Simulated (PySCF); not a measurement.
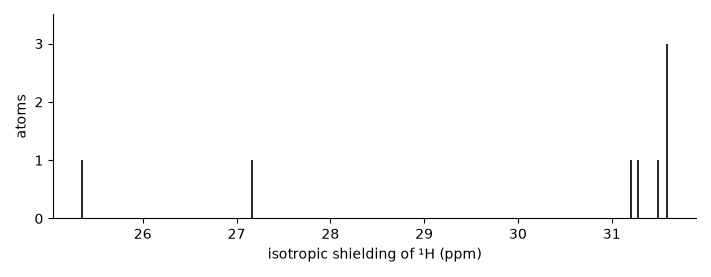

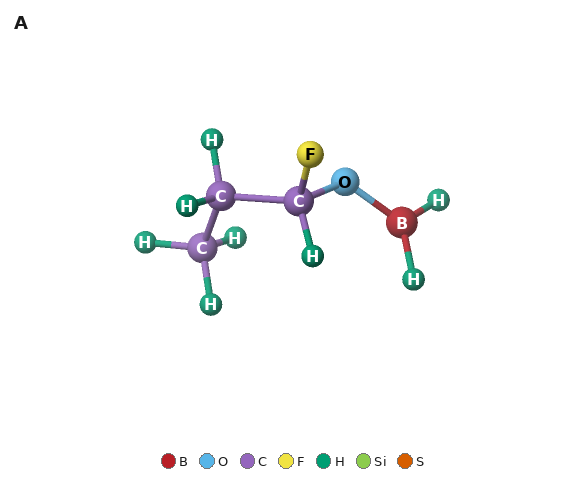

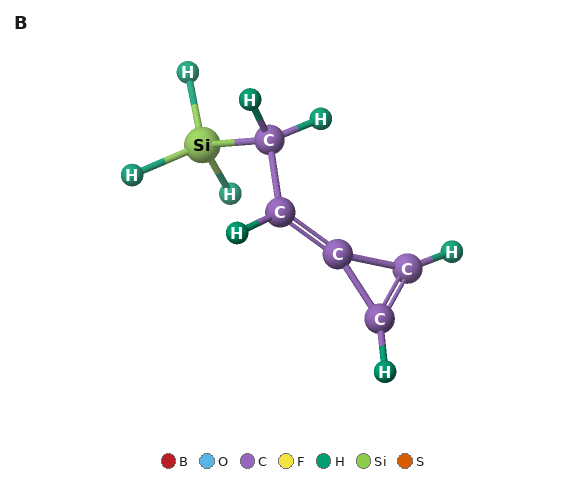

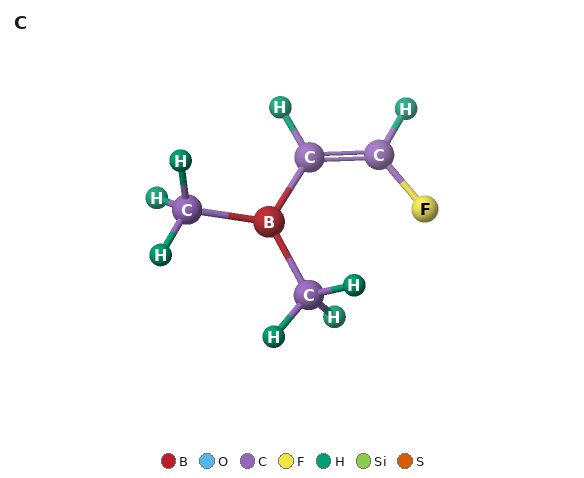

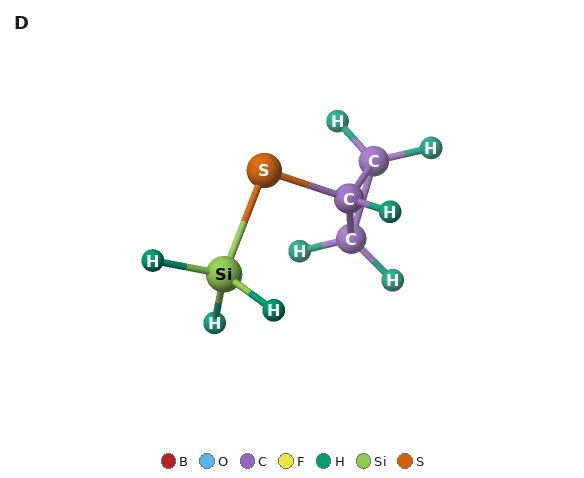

The sticks are computed shieldings of one of the molecules, for one fixed geometry (PBE0-D3(BJ)/def2-SVP) with near-equal lines merged to their mean. Low shielding means a high chemical shift. Method: GIAO PBE0/pcSseg-0 NMR shielding, non-relativistic, gas phase (PySCF 2.14.0).

### Which molecule gives this pattern?

C, `CB(C)/C=C\F`. Its 8 H atoms give lines at 25.36, 27.17, 31.21, 31.29, 31.49, 31.59 (3 atoms) ppm.

Run times: 4 timed runs behind this (PBE0/pcSseg-0 NMR shielding; inputs of 13 to 14 atoms) took 4.7 to 6.1 s of wall time each, on one thread of Arm Neoverse V1 or Arm Neoverse V2. The hosts were shared with other jobs.
